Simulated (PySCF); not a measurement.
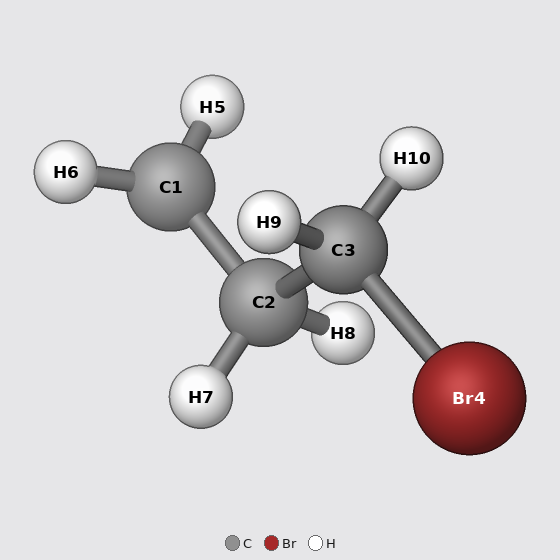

State: neutral, doublet. The computed structure is the end point of a GFN2-xTB optimisation. No frequency run is at hand to confirm it as a minimum. Level of theory: UKS B3LYP, def2-TZVP-core on Br, pcH-1 on C H, non-relativistic (PySCF 2.14.0).

Give the isotropic hyperfine couplings (Fermi-contact term alone) of C1, C2, C3, H5, H6, H7, H8, H9, H10.

| atom | isotope | a_iso (MHz) |
| --- | --- | --- |
| C1 | 13C | 94.4 |
| C2 | 13C | −30.3 |
| C3 | 13C | 145.4 |
| H5 | 1H | −62.4 |
| H6 | 1H | −62.3 |
| H7 | 1H | 37.5 |
| H8 | 1H | 35.6 |
| H9 | 1H | −3.8 |
| H10 | 1H | −3.9 |

The geometry is semi-empirical. Around Br such bond lengths and angles can be off by a tenth of an ångström or more and by several degrees, and values that hang on the shape move with them.

Cost: the PySCF run behind this (10 atoms in its input) took 90 s of wall time on one thread of Arm Neoverse V1, with a peak memory of 0.8 GiB. The host was shared, so the time is rough.
